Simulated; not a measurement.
# Minibands of GeI2/CdI2 superlattices, part 5 of 5

How do the layer thicknesses change the gap of GeI2/CdI2? The crystals are GeI2 1T layers and CdI2 1T layers, on a common net of side 4.28 Å (+0.7 % and +0.0 % against typed lattice constants near PBE's). Layer spacings come from each crystal relaxed along the normal on that net, and the joins take the mean spacing. The stacks are then relaxed. The first steps treat the bulk crystals alone.

PBE+D3(BJ) DFT, plane waves, PAW files (the session's first sound run).

So far. Step 12 (Relaxation, stack GeI2 6 / CdI2 12, atomic layers of …): The largest force component on a free atom ends at 0.0074 eV/Å. Step 13 (Band edges of the superlattice, atomic layers of each …): The searched edges give 1.94 eV, against 1.95 eV on the mesh.

**14. Minibands and complex bands along the stacking, atomic layers of each crystal 6×12**

This step: PBE DFT, plane waves, PAW files; complex bands by layer matching along the plane's normal.

The whole cell is now the period, so open channels are minibands and Im kz is the decay through the stack.

input.yaml reads:

```yaml
crystal:
  lattice:
    - [4.28, 0.0, 0.0]
    - [-2.14, 3.7065887282, 0.0]
    - [0.0, 0.0, 40.5987163964]
  atoms:
    - { symbol: I, position: [0.3333333333, 0.6666666667, 0.0] }
    - { symbol: Ge, position: [0.0, 0.0, 0.0424879112] }
    - { symbol: I, position: [0.6666666667, 0.3333333333, 0.0849758223] }
    - { symbol: I, position: [0.3333333333, 0.6666666667, 0.1665882165] }
    - { symbol: Ge, position: [0.0, 0.0, 0.2090761277] }
    - { symbol: I, position: [0.6666666667, 0.3333333333, 0.2515640388] }
    - { symbol: I, position: [0.3333333333, 0.6666666667, 0.3335051942] }
    - { symbol: Cd, position: [0.0, 0.0, 0.3757231818] }
    - { symbol: I, position: [0.6666666667, 0.3333333333, 0.4179411694] }
    - { symbol: I, position: [0.3333333333, 0.6666666667, 0.500211086] }
    - { symbol: Cd, position: [0.0, 0.0, 0.5424290735] }
    - { symbol: I, position: [0.6666666667, 0.3333333333, 0.5846470611] }
    - { symbol: I, position: [0.3333333333, 0.6666666667, 0.6669169777] }
    - { symbol: Cd, position: [0.0, 0.0, 0.7091349653] }
    - { symbol: I, position: [0.6666666667, 0.3333333333, 0.7513529529] }
    - { symbol: I, position: [0.3333333333, 0.6666666667, 0.8336228695] }
    - { symbol: Cd, position: [0.0, 0.0, 0.875840857] }
    - { symbol: I, position: [0.6666666667, 0.3333333333, 0.9180588446] }
kpoints:
  mp_grid: { grid: [8, 8, 2] }
scf:
  occupations: { method: fixed }
  max_iter: 120
hamiltonian:
  xc: pbe
output:
  eigenvalues: true
  transmission:
    leads: [[0, 0]]
    kpoints: [[0.0, 0.0], [-0.1406, -0.0365]]
    e_range: [-1.5, 3.44]
    de: 0.07
```

Command:

```sh
dft run input.yaml --threads 4 --pin off --max-ram 10240MiB --backend cpu --events-out ev --progress --plain --runs-dir out
```

Numbers of over 12 decimals in the logs are rounded to 6 here.

Log:

```text
[...]
Crystal: 18 atoms, lattice volume = 644.066 Å³
Basis set: ecut = 420 eV, 12549 PW (Γ)
Bands: 188, of which v1, the nominal top of the filled ones, is band 156 counted from 1 (155 counted from 0)
Symmetry: 12 space group operations
[...]
k-points: 20 of 128
[...]
k-point 2: bands = [... 152 lower, 5.7830, 5.8288, 6.1418, 6.2403, 8.5722, 8.7081, 8.8957, 8.9823, ... 28 higher]
  k-point 19: bands = [... 152 lower, 5.5637, 5.6134, 5.8012, 6.0603, 8.5730, 8.7263, 8.9167, 9.0905, ... 28 higher]
--- Transmission ---
  basis      : 139 plane waves across, 50 finite elements along
  points     : 2, as listed
[...]
channels       : 0.000000e0 a spin
[...]
slowest decay  : 0.2273 /Å at (0.0000, 0.0000)
[key lines of the parts left out:]
SCF converged after 8 iterations
Free energy (F): -131771.581846 eV
Fermi energy:    6.240299 eV
```

It took 66 s on 4 threads of Arm Neoverse V2, shared host; peak memory 3.3 GiB; 4.3 min of CPU time.

Lower lead, k parallel (0, 0); values up to 0.4439 1/Å, a degenerate pair printed once or twice; energies at which all values exceed this have no row. The Im kz of the slowest decaying states by energy, zero at the highest filled level on the SCF mesh:

```tsv
energy (eV)	decay 1 (Å⁻¹)	decay 2 (Å⁻¹)
-1.500	-	-
-1.010	0.00796	0.258
-0.520	0.00809	0.0706
-0.030	0.102	-
0.530	0.208	-
1.020	0.227	-
1.510	0.196	-
2.000	0.0357	-
2.490	-	-
2.980	0.118	-
```

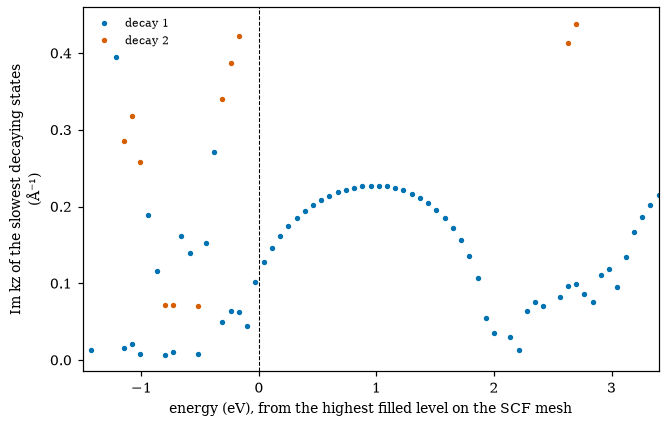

Im kz of the slowest decaying states against energy.

At the listed wavevectors the last open channel is at -0.38 eV and the next at +2.07 eV on the grid, wider than the gap, since narrow bands can fall between grid energies. At +0.95 eV, the grid energy nearest the filling level (the middle of the gap on the SCF mesh), the slowest state at the listed wavevectors decays with κ = 0.227 Å⁻¹, its amplitude falling by e over 4.4 Å.

**15. A check of the settings**

This step: PBE DFT, plane waves, PAW files; complex bands by layer matching along the plane's normal; changed: output.transmission.de = 0.5, output.transmission.e_range = [-2, 2].

This run repeats an earlier one, its twin (the minibands run), with two settings changed (output.transmission.e_range, output.transmission.de; files written aside). The setting was drawn as a possible misstep, on purpose.

input.yaml: that of step 14 with these lines changed.

```diff
@@ -36,3 +36,3 @@
     kpoints: [[0.0, 0.0], [-0.1406, -0.0365]]
-    e_range: [-1.5, 3.44]
-    de: 0.07
+    e_range: [-2, 2]
+    de: 0.5
```

Log:

```text
[...]
Crystal: 18 atoms, lattice volume = 644.066 Å³
Basis set: ecut = 420 eV, 12549 PW (Γ)
Bands: 188, of which v1, the nominal top of the filled ones, is band 156 counted from 1 (155 counted from 0)
Symmetry: 12 space group operations
[...]
k-points: 20 of 128
[...]
SCF iter   1: F=—  HF=-131771.580980 eV  |F-HF|=—  |Δ(HF+E_count)|=         —  Δρ=6.54e-4  dr2=1.56e-2  ethr=1.77e-3  ⟨swp⟩=5.0  Hψ=11499  notcnv=0  defer=587
[...]
SCF iter   8: F=-131771.581846 eV  HF=-131771.581846 eV  |F-HF|=4.16e-9  |Δ(HF+E_count)|=   3.13e-7  Δρ=2.48e-6  dr2=5.59e-8  ethr=3.21e-11  ⟨swp⟩=15.2  Hψ=21212  notcnv=0
SCF 1 converged in 8 iterations: F = -131771.581846 eV  dr2 = 5.59e-8
[...]
transmission: 50 of 100 steps passed
transmission: 100 of 100 steps passed
SCF converged after 8 iterations
Free energy (F): -131771.581846 eV
[...]
Internal energy: -131771.581846 eV  (E = F + TS)
E sigma→0 (E₀):  -131771.581846 eV
Fermi energy:    6.240299 eV
[...]
--- Band table (eV; the first three rows and the last of 20) ---
  k-point 0: bands = [... 152 lower, 5.7757, 5.8045, 5.8045, 6.1308, 8.1893, 8.3268, 8.4125, 8.7342, ... 28 higher]
  k-point 1: bands = [... 152 lower, 5.8044, 5.8044, 5.8652, 6.1204, 8.2064, 8.2825, 8.4482, 8.7223, ... 28 higher]
  k-point 2: bands = [... 152 lower, 5.7830, 5.8288, 6.1418, 6.2403, 8.5722, 8.7081, 8.8957, 8.9823, ... 28 higher]
  k-point 19: bands = [... 152 lower, 5.5637, 5.6134, 5.8012, 6.0603, 8.5730, 8.7263, 8.9167, 9.0905, ... 28 higher]
--- Transmission ---
  basis      : 139 plane waves across, 50 finite elements along
  points     : 2, as listed
[...]
channels       : 0.000000e0 a spin
[...]
slowest decay  : 0.2274 /Å at (0.0000, 0.0000)
```

Run time: 51 s. Hardware: 4 threads; peak memory 3.3 GiB.

This number moved little. The least decay constant is 0.227 Å⁻¹ against 0.227 Å⁻¹ in the twin: no change within 1 %, at 0.76 times the CPU time.

Side by side:

```tsv
quantity	this run	sound run	difference
decay constant at the filling level, zone centre (Å⁻¹)	0.22737	0.22734	3.0e-5
decay constant at the filling level, slowest listed point (Å⁻¹)	0.2274	0.2273	1.0e-4
```

**16. Results**

```yaml
gap_3_3_layers: 1.93 eV
gap_9_9_layers: 1.91 eV
gap_6_12_layers: 1.94 eV
least_decay_at_plus_0p95_ev_listed_points_3_3_layers: 0.247 Å⁻¹
least_decay_at_plus_0p95_ev_listed_points_9_9_layers: 0.252 Å⁻¹
least_decay_at_plus_0p95_ev_listed_points_6_12_layers: 0.227 Å⁻¹
```

What this shows: The gap is smallest for 9+9 layers and largest for 6+12, a spread of 0.026 eV (1.91 to 1.94 eV). Both layers differ between these two. A semilocal functional narrows gaps.

[Logs are printed without paths, hosts, clocks, repeated set-up lines and the standing remarks that a program may print on its own settings, such as how far it seeks lower states.]

[Hosts, paths, dates, database ids (printed as entryN), source tags and the programs' standing remarks are cut or masked in the printed files.]
